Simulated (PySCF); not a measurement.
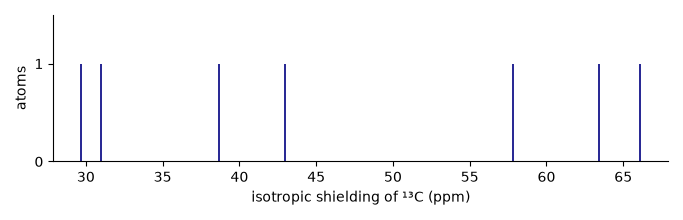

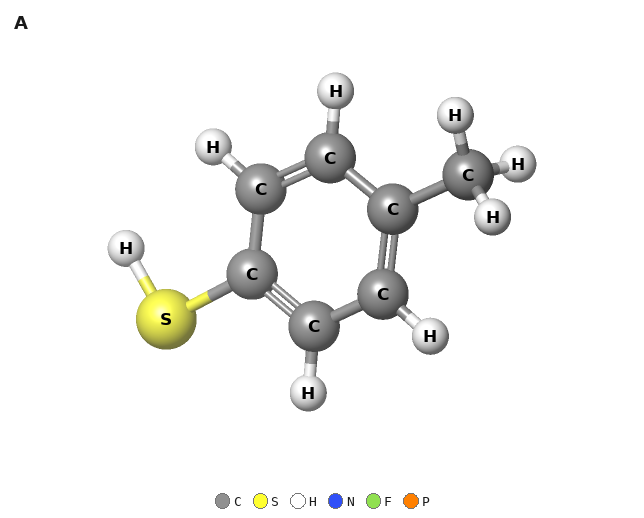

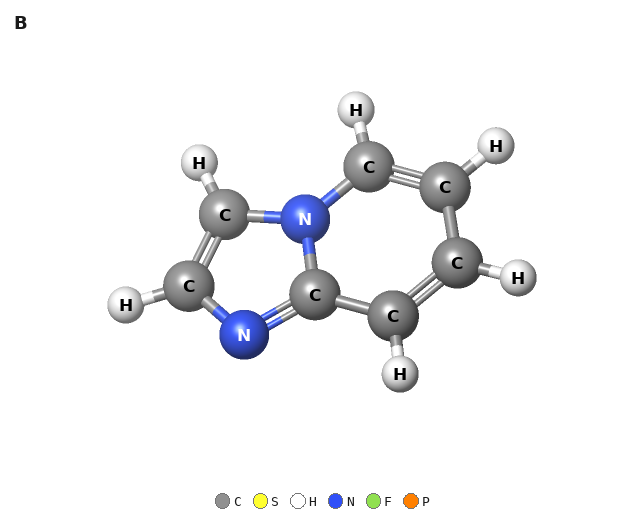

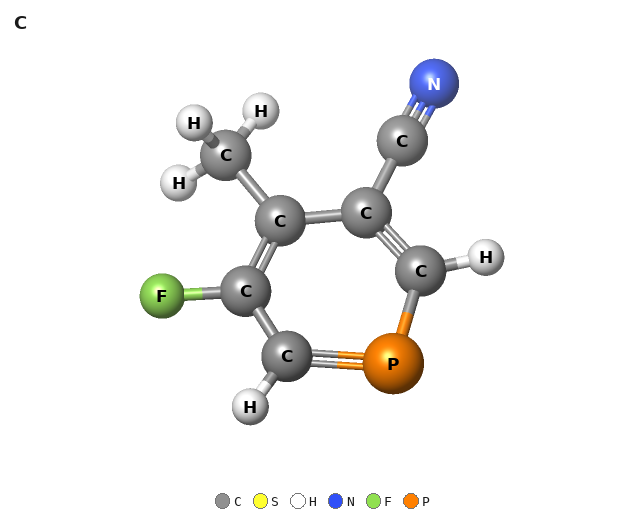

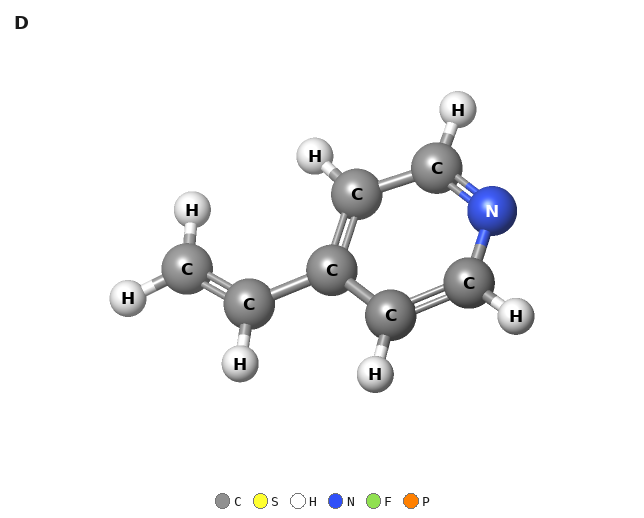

The sticks are computed shieldings of one of the molecules, for one fixed geometry (GFN2-xTB) with near-equal lines merged to their mean. Low shielding means a high chemical shift. Method: GIAO PBE0/pcSseg-1 NMR shielding, non-relativistic, gas phase (PySCF 2.14.0).

> Match the spectrum to a structure.

D, `C=Cc1ccncc1`. Its 7 C atoms give lines at 29.7, 31.0, 38.7, 42.9, 57.8, 63.4, 66.1 ppm.

The geometry is semi-empirical. Around P such bond lengths and angles can be off by a tenth of an ångström or more and by several degrees, and values that hang on the shape move with them.

Timing: 4 timed runs behind this (PBE0/pcSseg-1 NMR shielding; inputs of 15 to 16 atoms) needed 21 to 40 s of wall time each, on one thread (processor not recorded).
